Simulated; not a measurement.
# Geometry relaxation of SiH₂ClF

System: SiH₂ClF.
Method: RKS CAM-B3LYP-D4/def2-SVP.

The input holds or restrains some coordinates. It belongs to a series of runs on one base structure; here: pulled along the bonds that form and break, towards end A.

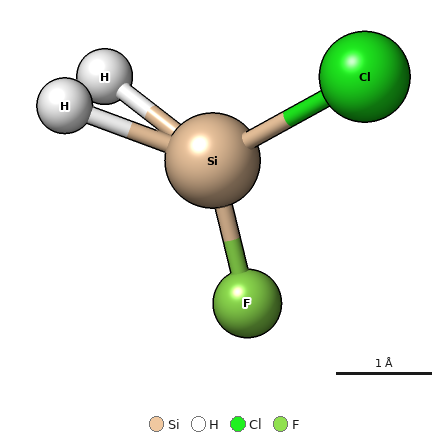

Figure 1. The input geometry (ball-and-stick view, seen at a tilt). Bond lengths as drawn: Cl–Si 2.13 Å, F–Si 1.59 Å and H–Si 1.66 Å.

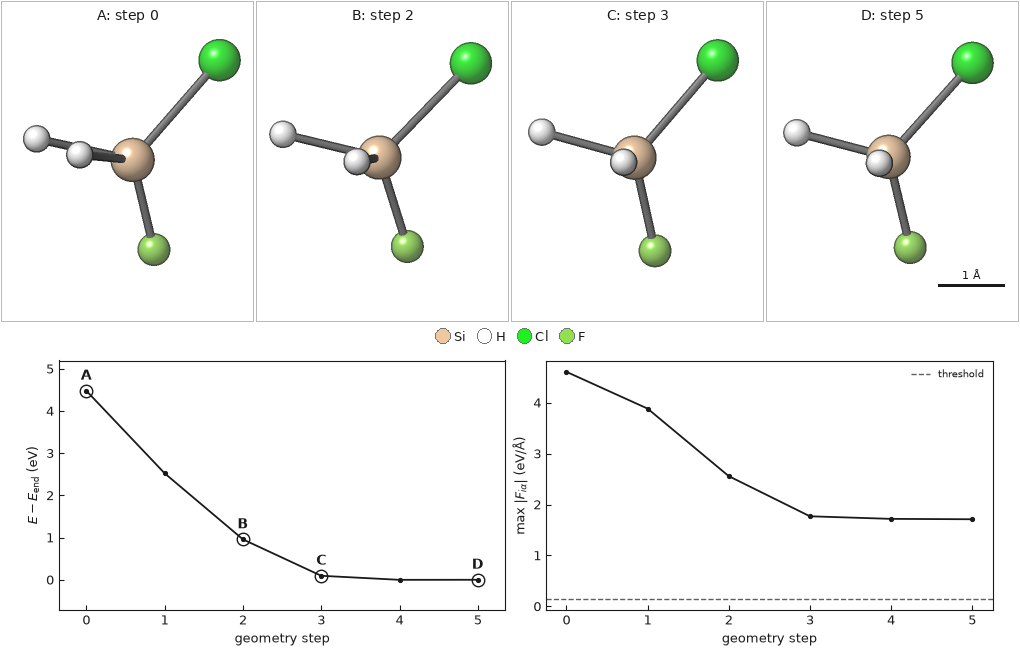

Figure 2. Frames of the restrained relaxation (ball-and-stick view, seen at a tilt) above the curves, on which the letters mark them (the first geometry is step 0 here and step 1 in the log).

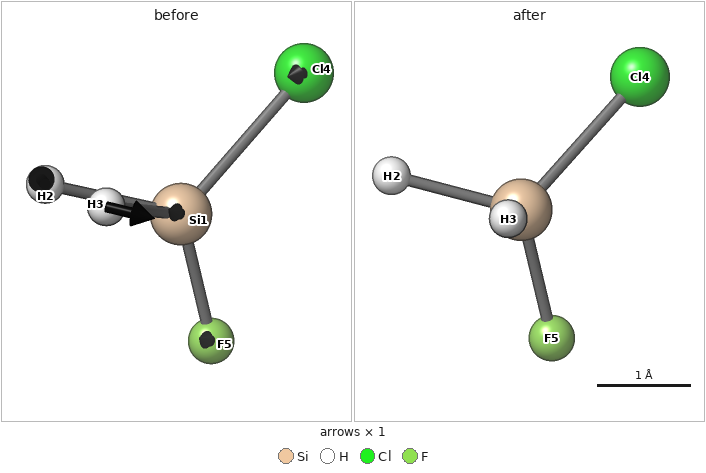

Figure 3. Before (left) and after (right) the restrained relaxation, at one scale (ball-and-stick view, seen at a tilt). The black arrows give the displacements, at true length. After 5 geometry steps the energy has fallen by 4.479 eV. Largest force component: 4.6 eV/Å at the start, 1.7 eV/Å at the end. The largest moves after the best rigid fit, 0.56 Å, are those of H2 and H3. By element the largest moves are H 0.56 Å, Cl 0.24 Å, Si 0.20 Å, F 0.19 Å. Distances before and after: Si1–H2 1.660 → 1.444 Å, Si1–Cl4 2.128 → 2.033 Å, Si1–F5 1.589 → 1.608 Å. Among the angles that change: H2–Si1–H3 35.4° → 84.0°, H2–Si1–F5 123.4° → 115.4°, H2–Si1–Cl4 123.4° → 116.0°. (Atoms are counted from 1 in the order of the input.)

The input that produced these results follows, with the program's output.

**The input**
```yaml
crystal:
  periodic: [false, false, false]
  atoms:
    - { symbol: Si, position_ang: [0.0, 0.0, 0.0] }
    - { symbol: H, position_ang: [0.9994, 0.0, 1.3254] }
    - { symbol: H, position_ang: [1.5827, 0.0, 0.5009] }
    - { symbol: Cl, position_ang: [-1.0032, 1.7381, -0.7093] }
    - { symbol: F, position_ang: [-0.7489, -1.2974, -0.5295] }
basis:
  gaussian: { orbitals: def2-SVP }
hamiltonian:
  xc: cam_b3lyp
  dispersion: d4
relax:
  f_tol: 0.15
  max_steps: 25
  restrain:
    - { distance: [1, 2], at: 1.86, k: 30.0 }
    - { distance: [0, 1], at: 1.46, k: 30.0 }
    - { distance: [0, 2], at: 1.46, k: 30.0 }
```

Command:
```bash
dft run input.yaml --threads 1 --pin off --max-ram 2048MiB --backend cpu --events-out ev --progress --plain --runs-dir out
```

**Log**
```
The last accepted step is kept in [file] (removed where the run ends without a failure and the disk answers)
Engine: dft, x86_64-unknown-linux-gnu
Functional definition: CAM-B3LYP
  parameter alpha = 0.19
  parameter beta = 0.46
  parameter omega = 0.33/bohr
  parameter ac = 0.81
  exchange = (1 - alpha - beta)*b88_x + beta*b88_x_sr(omega) + alpha*exact_x + beta*exact_x_lr(omega)
  correlation = (1 - ac)*vwn5_c + ac*lyp_c
593 factors; integrals over basis functions are off by at most 4.2e-4 eV
213 factors; integrals over basis functions are off by at most 1.3e-6 eV
mean field evaluation 1: about -23137.2148 eV, gradient 2.8e1 eV
mean field evaluation 2: about -23136.5084 eV, gradient 3.7e1 eV
mean field evaluation 4: about -23138.5991 eV, gradient 8.5e-1 eV
mean field evaluation 8: about -23138.6022 eV, gradient 9.8e-3 eV
mean field -23138.60222175 eV, -850.3279477414 hartree, gradient 2.2e-5 eV, S^2 0.000000; 0 other end points of the search recorded, 0 dependent functions left out
the calculation of the forces begins
reference -23138.60231815 eV, -850.3279512841 hartree; 21, 21 occupied and 39, 39 virtual orbitals, 593 factors
relax step   1: F+E_penalty+E_count = -23138.68003883 eV  Δ(F+E_penalty+E_count) = +0.000e0 eV  max|allowed force component| = 4.605e0 eV/Å  E_restraint = 12.03849542 eV  max|allowed force component, restraints' pulls added| = 2.723e1 eV/Å  Δτ_max = 0.0000 Å  (24 SCF iters, accepted)
  distance H 1 - H 2 = 1.0100 Å
  distance Si 0 - H 1 = 1.6600 Å
  distance Si 0 - H 2 = 1.6601 Å
these checks for a lower state are left out or cut short: starts, cluster_reference, orbital_swaps, neighbouring_geometries, increment
593 factors; integrals over basis functions are off by at most 5.1e-4 eV
213 factors; integrals over basis functions are off by at most 1.3e-6 eV
mean field evaluation 16: about -23140.5575 eV, gradient 4.8e-1 eV
mean field -23140.56068180 eV, -850.3999198207 hartree, gradient 2.7e-5 eV, S^2 0.000000; 0 other end points of the search recorded, 0 dependent functions left out
the calculation of the forces begins
reference -23140.56078043 eV, -850.3999234452 hartree; 21, 21 occupied and 39, 39 virtual orbitals, 593 factors
relax step   2: F+E_penalty+E_count = -23140.63587298 eV  Δ(F+E_penalty+E_count) = -1.956e0 eV  max|allowed force component| = 3.883e0 eV/Å  E_restraint = 3.98393017 eV  max|allowed force component, restraints' pulls added| = 1.630e1 eV/Å  Δτ_max = 0.1950 Å  (28 SCF iters, accepted)
  distance H 1 - H 2 = 1.3801 Å
  distance Si 0 - H 1 = 1.5927 Å
  distance Si 0 - H 2 = 1.5928 Å
these checks for a lower state are left out or cut short: starts, cluster_reference, orbital_swaps, neighbouring_geometries, increment
593 factors; integrals over basis functions are off by at most 6.1e-4 eV
213 factors; integrals over basis functions are off by at most 1.2e-6 eV
mean field -23142.12862068 eV, -850.4575405116 hartree, gradient 1.7e-5 eV, S^2 0.000000; 0 other end points of the search recorded, 0 dependent functions left out
the calculation of the forces begins
reference -23142.12871932 eV, -850.4575441368 hartree; 21, 21 occupied and 39, 39 virtual orbitals, 593 factors
relax step   3: F+E_penalty+E_count = -23142.20201030 eV  Δ(F+E_penalty+E_count) = -1.566e0 eV  max|allowed force component| = 2.558e0 eV/Å  E_restraint = 0.37898297 eV  max|allowed force component, restraints' pulls added| = 5.666e0 eV/Å  Δτ_max = 0.1949 Å  (27 SCF iters, accepted)
  distance H 1 - H 2 = 1.7341 Å
  distance Si 0 - H 1 = 1.5286 Å
  distance Si 0 - H 2 = 1.5286 Å
these checks for a lower state are left out or cut short: starts, cluster_reference, orbital_swaps, neighbouring_geometries, increment
593 factors; integrals over basis functions are off by at most 7.1e-4 eV
213 factors; integrals over basis functions are off by at most 1.1e-6 eV
mean field evaluation 32: about -23142.9919 eV, gradient 3.9e-4 eV
mean field -23142.99191399 eV, -850.4892659559 hartree, gradient 2.0e-5 eV, S^2 0.000000; 0 other end points of the search recorded, 0 dependent functions left out
the calculation of the forces begins
reference -23142.99201041 eV, -850.4892694992 hartree; 21, 21 occupied and 39, 39 virtual orbitals, 593 factors
relax step   4: F+E_penalty+E_count = -23143.06473872 eV  Δ(F+E_penalty+E_count) = -8.627e-1 eV  max|allowed force component| = 1.769e0 eV/Å  E_restraint = 0.04780086 eV  max|allowed force component, restraints' pulls added| = 9.216e-1 eV/Å  Δτ_max = 0.1809 Å  (27 SCF iters, accepted)
  distance H 1 - H 2 = 1.9161 Å
  distance Si 0 - H 1 = 1.4643 Å
  distance Si 0 - H 2 = 1.4644 Å
these checks for a lower state are left out or cut short: starts, cluster_reference, orbital_swaps, neighbouring_geometries, increment
593 factors; integrals over basis functions are off by at most 8.0e-4 eV
213 factors; integrals over basis functions are off by at most 9.7e-7 eV
mean field -23143.08756248 eV, -850.4927809730 hartree, gradient 3.1e-5 eV, S^2 0.000000; 0 other end points of the search recorded, 0 dependent functions left out
the calculation of the forces begins
reference -23143.08765853 eV, -850.4927845027 hartree; 21, 21 occupied and 39, 39 virtual orbitals, 593 factors
relax step   5: F+E_penalty+E_count = -23143.16061659 eV  Δ(F+E_penalty+E_count) = -9.588e-2 eV  max|allowed force component| = 1.718e0 eV/Å  E_restraint = 0.09662355 eV  max|allowed force component, restraints' pulls added| = 6.415e-1 eV/Å  Δτ_max = 0.0622 Å  (23 SCF iters, accepted)
  distance H 1 - H 2 = 1.9336 Å
  distance Si 0 - H 1 = 1.4374 Å
  distance Si 0 - H 2 = 1.4374 Å
these checks for a lower state are left out or cut short: starts, cluster_reference, orbital_swaps, neighbouring_geometries, increment
593 factors; integrals over basis functions are off by at most 7.8e-4 eV
213 factors; integrals over basis functions are off by at most 9.9e-7 eV
mean field -23143.08628020 eV, -850.4927338500 hartree, gradient 2.0e-5 eV, S^2 0.000000; 0 other end points of the search recorded, 0 dependent functions left out
the calculation of the forces begins
reference -23143.08637634 eV, -850.4927373832 hartree; 21, 21 occupied and 39, 39 virtual orbitals, 593 factors
relax step   6: F+E_penalty+E_count = -23143.15933080 eV  Δ(F+E_penalty+E_count) = +1.286e-3 eV  max|allowed force component| = 1.711e0 eV/Å  E_restraint = 0.08613817 eV  max|allowed force component, restraints' pulls added| = 4.491e-2 eV/Å  Δτ_max = 0.0181 Å  (23 SCF iters, accepted)
  distance H 1 - H 2 = 1.9321 Å
  distance Si 0 - H 1 = 1.4436 Å
  distance Si 0 - H 2 = 1.4436 Å
593 factors; integrals over basis functions are off by at most 7.8e-4 eV
213 factors; integrals over basis functions are off by at most 9.9e-7 eV
mean field -23143.08628020 eV, -850.4927338500 hartree, gradient 2.0e-5 eV, S^2 0.000000; 1 other end points of the search recorded, 0 dependent functions left out
the calculation of the forces begins
reference -23143.08637634 eV, -850.4927373832 hartree; 21, 21 occupied and 39, 39 virtual orbitals, 593 factors
Total energy: -23143.15942694 eV, -850.4954219433 hartree
Atom 0 at     0.163200     0.022540     0.115530 Å, force     0.585755     0.028958     0.414211 eV/Å
Atom 1 at     0.481153     0.022051     1.523633 Å, force    -1.361822    -0.034024     1.281267 eV/Å
Atom 2 at     1.596778     0.022141    -0.053856 Å, force     0.754401    -0.034045    -1.710875 eV/Å
Atom 3 at    -0.816153     1.664059    -0.577113 Å, force    -0.023248     0.033796    -0.016331 eV/Å
Atom 4 at    -0.594978    -1.290092    -0.420695 Å, force     0.044915     0.005314     0.031729 eV/Å
Dipole moment:     0.128599     0.063804     0.090962 e Å
```

**Trajectory as extended XYZ (Å, eV, eV/Å), 6 frames, from step=1 to step=6**
```
5
Properties=species:S:1:pos:R:3:forces:R:3 step=1 energy=-23138.68004
Si    0.0000    0.0000    0.0000    3.1176   2.1930   2.2039
H     0.9994    0.0000    1.3254   -4.2651  -0.0282   1.7534
H     1.5827    0.0000    0.5009    0.2314  -0.0283  -4.6054
Cl   -1.0032    1.7381   -0.7093    1.0025  -1.2874   0.7090
F    -0.7489   -1.2974   -0.5295   -0.0864  -0.8491  -0.0608
5
Properties=species:S:1:pos:R:3:forces:R:3 step=2 energy=-23140.63587
Si    0.0689    0.0043    0.0487    2.4573   1.2624   1.7386
H     0.8424   -0.0002    1.4410   -3.7718  -0.0194   0.9811
H     1.6394   -0.0002    0.3143   -0.3320  -0.0195  -3.8834
Cl   -0.9871    1.7193   -0.6979    1.1370  -1.4860   0.8037
F    -0.7335   -1.2824   -0.5186    0.5094   0.2625   0.3600
5
Properties=species:S:1:pos:R:3:forces:R:3 step=3 energy=-23142.20201
Si    0.1465    0.0133    0.1036    0.8056   0.5141   0.5706
H     0.6735    0.0006    1.5384   -2.5502  -0.0109   0.4585
H     1.6749    0.0006    0.1227   -0.4176  -0.0109  -2.5575
Cl   -0.9562    1.6809   -0.6761    1.1629  -1.2571   0.8221
F    -0.7087   -1.2547   -0.5011    0.9992   0.7647   0.7063
5
Properties=species:S:1:pos:R:3:forces:R:3 step=4 energy=-23143.06474
Si    0.1456    0.0118    0.1032    0.6520  -0.2437   0.4598
H     0.4965    0.0342    1.5247   -1.5515  -0.1057   0.9203
H     1.6028    0.0343   -0.0398    0.3503  -0.1056  -1.7691
Cl   -0.8101    1.7016   -0.5728    0.1095  -0.4666   0.0777
F    -0.6049   -1.3412   -0.4277    0.4397   0.9216   0.3113
5
Properties=species:S:1:pos:R:3:forces:R:3 step=5 energy=-23143.16062
Si    0.1745    0.0119    0.1234    0.1775   0.4140   0.1275
H     0.4845    0.0250    1.5269   -1.3281  -0.0768   1.3970
H     1.6011    0.0250   -0.0517    0.8754  -0.0768  -1.7182
Cl   -0.8235    1.6578   -0.5822    0.1593  -0.1691   0.1123
F    -0.6066   -1.2790   -0.4289    0.1159  -0.0913   0.0814
5
Properties=species:S:1:pos:R:3:forces:R:3 step=6 energy=-23143.15933
Si    0.1632    0.0225    0.1155    0.5858   0.0290   0.4142
H     0.4812    0.0221    1.5236   -1.3618  -0.0340   1.2813
H     1.5968    0.0221   -0.0539    0.7544  -0.0340  -1.7109
Cl   -0.8162    1.6641   -0.5771   -0.0232   0.0338  -0.0163
F    -0.5950   -1.2901   -0.4207    0.0449   0.0053   0.0317
```

**Results in brief**

| quantity | value |
| --- | --- |
| outcome | converged under the restraints of the input |
| total energy | −23143.1594 eV |
| mean-field energy | −23143.0864 eV |
| largest force (length of the vector) at the end, held atoms and coordinates included | 1.870 eV/Å |
| hardware | 1 thread of AMD EPYC (Zen 3), 32 GiB of memory available, shared host |
| wall time | 13 s |
| peak memory | 0.14 GiB |
